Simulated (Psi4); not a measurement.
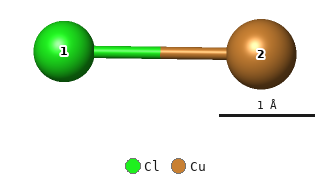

Fig. 1: The structure as given in the input (ball-and-stick view, seen at a tilt; atoms are numbered from 1 in the order of the input). Sticks mark near contacts.

**CuCl: energy and gradient calculation**

CuCl, computed with HF/aug-cc-pVDZ, RHF (Psi4 1.11).

The geometry comes from this level: PBE0-D4/def2-TZVP.

Input (calc.py):
```python
import psi4

psi4.set_memory(1600000000)
psi4.set_num_threads(1)
psi4.core.set_output_file('psi4.out', False)

mol = psi4.geometry("""
0 1
Cl     0.898300    -0.345200     0.446400
Cu    -0.868800     0.285000    -0.442400
symmetry c1
""")

psi4.set_options({
    'basis': 'aug-cc-pVDZ',
    'scf_type': 'df',
    'guess': 'sad',
})

result, w = psi4.gradient("scf", return_wfn=True)
print('gradient / Eh bohr^-1')
print(result.np.round(6))
print(f'energy = {w.energy():.10f} Eh')
for k, v in sorted(psi4.core.scalar_variables().items()):
    print(f'{k:45s} {v:18.10f}')
```

Run on 1 thread of Intel Xeon (Sapphire Rapids), 16 GiB of memory available, shared host.

Command:
```bash
python calc.py
```

The program's output:
```
gradient() will perform analytic gradient computation.

   => Loading Basis Set <=

    Name: AUG-CC-PVDZ
    Role: ORBITAL
    Keyword: BASIS

         ---------------------------------------------------------
                                   SCF
                              RHF Reference
                        1 Threads,   1525 MiB Core
         ---------------------------------------------------------

  ==> Geometry <==

    Molecular point group: c1
    Full point group: C_inf_v

    Geometry (in Angstrom), charge = 0, multiplicity = 1:

       Center              X                  Y                   Z               Mass
    ------------   -----------------  -----------------  -----------------  -----------------
         CL          -0.000000000000     0.000000000000     1.334460353147    34.968852682000
         CU           0.000000000000    -0.000000000000    -0.741535766791    62.929597720000

  Running in c1 symmetry.

  Rotational constants: A = ************  B =      0.17401  C =      0.17401 [cm^-1]
  Rotational constants: A = ************  B =   5216.79298  C =   5216.79298 [MHz]
  Nuclear repulsion =  125.667077291083629

  Charge       = 0
  Multiplicity = 1
  Electrons    = 46
  Nalpha       = 23
  Nbeta        = 23

  ==> Algorithm <==

  SCF Algorithm Type is DF.
  DIIS enabled.
  MOM disabled.
  Fractional occupation disabled.
  Guess Type is SAD.
  Energy threshold   = 1.00e-08
  Density threshold  = 1.00e-08
  Integral threshold = 1.00e-12

  ==> Primary Basis <==

  Basis Set: AUG-CC-PVDZ
    Blend: AUG-CC-PVDZ
    Number of shells: 30
    Number of basis functions: 86
    Number of Cartesian functions: 98
    Spherical Harmonics?: true
    Max angular momentum: 3

   => Loading Basis Set <=

    Name: (AUG-CC-PVDZ AUX)
    Role: JKFIT
    Keyword: DF_BASIS_SCF

  ==> Integral Setup <==

  DFHelper Memory: AOs need 0.025 GiB; user supplied 1.118 GiB.
  SCF_SUBTYPE=INCORE selected. In-core MEM_DF algorithm will be used.
  Using in-core AOs.

  ==> MemDFJK: Density-Fitted J/K Matrices <==

    J tasked:                   Yes
    K tasked:                   Yes
    wK tasked:                   No
    Memory [MiB]:              1144
    Algorithm:                 Core
    Schwarz Cutoff:           1E-12
    Mask sparsity (%):       0.0000
    Fitting Condition:        1E-10

   => Auxiliary Basis Set <=

  Basis Set: (AUG-CC-PVDZ AUX)
    Blend: AUG-CC-PVDZ-JKFIT + DEF2-UNIVERSAL-JKFIT
    Number of shells: 98
    Number of basis functions: 392
    Number of Cartesian functions: 527
    Spherical Harmonics?: true
    Max angular momentum: 6

  Minimum eigenvalue in the overlap matrix is 9.3848564073E-04.
  Reciprocal condition number of the overlap matrix is 1.9882856224E-04.
    Using symmetric orthogonalization.

  ==> Pre-Iterations <==

  SCF Guess: Superposition of Atomic Densities via on-the-fly atomic UHF (no occupation information).

   -------------------------
    Irrep   Nso     Nmo
   -------------------------
     A         86      86
   -------------------------
    Total      86      86
   -------------------------

  ==> Iterations <==

                           Total Energy        Delta E     RMS |[F,P]|

   @DF-RHF iter SAD: -2095.10736190327907   -2.09511e+03   0.00000e+00
   @DF-RHF iter   1: -2096.12896228667705   -1.02160e+00   4.20779e-02 ADIIS/DIIS
   @DF-RHF iter   2: -2056.66835117007804    3.94606e+01   8.26998e-02 ADIIS/DIIS
   @DF-RHF iter   3: -2098.30825919641711   -4.16399e+01   1.43608e-02 ADIIS/DIIS
   @DF-RHF iter   4: -2098.52566145293486   -2.17402e-01   1.45911e-03 ADIIS/DIIS
   @DF-RHF iter   5: -2098.53085013198370   -5.18868e-03   2.89786e-04 ADIIS/DIIS
   @DF-RHF iter   6: -2098.53140614247695   -5.56010e-04   1.99530e-04 ADIIS/DIIS
   @DF-RHF iter   7: -2098.53157866170613   -1.72519e-04   5.02859e-05 DIIS
   @DF-RHF iter   8: -2098.53160109706369   -2.24354e-05   1.74428e-05 DIIS
   @DF-RHF iter   9: -2098.53160338159751   -2.28453e-06   6.07059e-06 DIIS
   @DF-RHF iter  10: -2098.53160419913002   -8.17533e-07   4.61708e-06 DIIS
   @DF-RHF iter  11: -2098.53160438667192   -1.87542e-07   1.52154e-06 DIIS
   @DF-RHF iter  12: -2098.53160441647924   -2.98073e-08   1.97869e-07 DIIS
   @DF-RHF iter  13: -2098.53160441707678   -5.97538e-10   4.83228e-08 DIIS
   @DF-RHF iter  14: -2098.53160441710907   -3.22871e-11   1.38666e-08 DIIS
   @DF-RHF iter  15: -2098.53160441711043   -1.36424e-12   3.81422e-09 DIIS
  Energy and wave function converged.

  ==> Post-Iterations <==

    Orbital Energies [Eh]
    ---------------------

    Doubly Occupied:

       1A   -328.843428     2A   -104.752574     3A    -40.869566
       4A    -35.669722     5A    -35.669722     6A    -35.667076
       7A    -10.479013     8A     -7.945855     9A     -7.944223
      10A     -7.944223    11A     -5.060827    12A     -3.376965
      13A     -3.373104    14A     -3.373104    15A     -1.000348
      16A     -0.550595    17A     -0.550595    18A     -0.549458
      19A     -0.540313    20A     -0.540313    21A     -0.409950
      22A     -0.389724    23A     -0.389724

    Virtual:

      24A     -0.018013    25A      0.027651    26A      0.027651
      27A      0.038442    28A      0.046658    29A      0.100416
      30A      0.100416    31A      0.136854    32A      0.173927
      33A      0.188935    34A      0.188935    35A      0.190232
      36A      0.190232    37A      0.240917    38A      0.248762
      39A      0.248762    40A      0.261737    41A      0.352153
      42A      0.352153    43A      0.374220    44A      0.507589
      45A      0.548283    46A      0.548283    47A      0.625949
      48A      0.625949    49A      0.694031    50A      0.736021
      51A      0.736021    52A      0.841503    53A      0.841503
      54A      0.939055    55A      1.030179    56A      1.030179
      57A      1.219151    58A      1.436672    59A      1.479361
      60A      1.479361    61A      1.509825    62A      1.509825
      63A      1.534135    64A      1.669196    65A      1.669196
      66A      1.696997    67A      1.696997    68A      1.735406
      69A      1.735406    70A      1.823709    71A      1.896497
      72A      1.896497    73A      1.939463    74A      2.502679
      75A      3.418145    76A      3.418145    77A      3.485536
      78A      3.485536    79A      3.563084    80A      6.282229
      81A      6.282229    82A      6.298287    83A      6.298287
      84A      6.407452    85A      6.407452    86A      6.634825

    Final Occupation by Irrep:
              A
    DOCC [    23 ]
    NA   [    23 ]
    NB   [    23 ]

  @DF-RHF Final Energy: -2098.53160441711043

   => Energetics <=

    Nuclear Repulsion Energy =            125.6670772910836291
    One-Electron Energy =               -3176.6165208986458310
    Two-Electron Energy =                 952.4178391904516729
    Total Energy =                      -2098.5316044171104295

Computation Completed

Properties will be evaluated at   0.000000,   0.000000,   0.000000 [a0]

Properties computed using the SCF density matrix

 Multipole Moments:

 ------------------------------------------------------------------------------------
     Multipole            Electronic (a.u.)      Nuclear  (a.u.)        Total (a.u.)
 ------------------------------------------------------------------------------------

 L = 1.  Multiply by 2.5417464519 to convert [e a0] to [Debye]
 Dipole X            :         -0.0000000           -0.0000000           -0.0000000
 Dipole Y            :         -0.0000000            0.0000000           -0.0000000
 Dipole Z            :         -4.7676621            2.2323122           -2.5353498
 Magnitude           :                                                    2.5353498

 ------------------------------------------------------------------------------------

	total time  =          7 seconds =       0.12 minutes

         ------------------------------------------------------------
                                   SCF GRAD
         ------------------------------------------------------------

  ==> Geometry <==

    Molecular point group: c1
    Full point group: C_inf_v

    Geometry (in Angstrom), charge = 0, multiplicity = 1:

       Center              X                  Y                   Z               Mass
    ------------   -----------------  -----------------  -----------------  -----------------
         CL          -0.000000000000     0.000000000000     1.334460353147    34.968852682000
         CU           0.000000000000    -0.000000000000    -0.741535766791    62.929597720000

  Nuclear repulsion =  125.667077291083643

  ==> Basis Set <==

  Basis Set: AUG-CC-PVDZ
    Blend: AUG-CC-PVDZ
    Number of shells: 30
    Number of basis functions: 86
    Number of Cartesian functions: 98
    Spherical Harmonics?: true
    Max angular momentum: 3

  ==> DFJKGrad: Density-Fitted SCF Gradients <==

    Gradient:                    1
    J tasked:                  Yes
    K tasked:                  Yes
    wK tasked:                  No
    Integrals threads:           1
    Memory [MiB]:             1144
    Schwarz Cutoff:          1E-12
    Fitting Condition:       1E-10

   => Auxiliary Basis Set <=

  Basis Set: (AUG-CC-PVDZ AUX)
    Blend: AUG-CC-PVDZ-JKFIT + DEF2-UNIVERSAL-JKFIT
    Number of shells: 98
    Number of basis functions: 392
    Number of Cartesian functions: 527
    Spherical Harmonics?: true
    Max angular momentum: 6

  -Total Gradient:
     Atom            X                  Y                   Z
    ------   -----------------  -----------------  -----------------
       1       -0.000000000000    -0.000000000000    -0.028673567230
       2        0.000000000000     0.000000000000     0.028673567262

	total time  =          5 seconds =       0.08 minutes
```

Standard output:
```
gradient / Eh bohr^-1
[[-0.       -0.       -0.028674]
 [ 0.        0.        0.028674]]
energy = -2098.5316044171 Eh
CURRENT ENERGY                                  -2098.5316044171
CURRENT REFERENCE ENERGY                        -2098.5316044171
DD SOLVATION ENERGY                                 0.0000000000
HF KINETIC ENERGY                                2098.5510885259
HF POTENTIAL ENERGY                             -4197.0826929430
HF TOTAL ENERGY                                 -2098.5316044171
HF VIRIAL RATIO                                     1.9999907154
NUCLEAR REPULSION ENERGY                          125.6670772911
ONE-ELECTRON ENERGY                             -3176.6165208986
PCM POLARIZATION ENERGY                             0.0000000000
PE ENERGY                                           0.0000000000
SCF ITERATION ENERGY                            -2098.5316044171
SCF ITERATIONS                                     15.0000000000
SCF TOTAL ENERGY                                -2098.5316044171
TWO-ELECTRON ENERGY                               952.4178391905
```

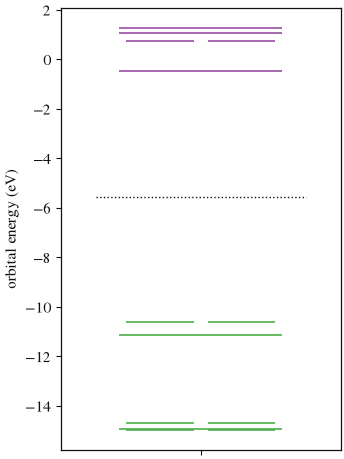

Fig. 2: Orbital energies near the frontier; the dotted line parts filled from empty levels, and levels within 0.02 eV of each other stand side by side. Highest filled −10.60 eV, lowest empty −0.49 eV, 10.11 eV apart.

Key numbers:

```tsv
quantity	value
outcome	converged
total energy	−2098.531604 hartree
basis functions	86
largest force	1.474 eV/Å
HOMO	−10.60 eV
LUMO	−0.49 eV
dipole moment	6.44 D
wall time	13 s
peak memory	0.72 GiB
```
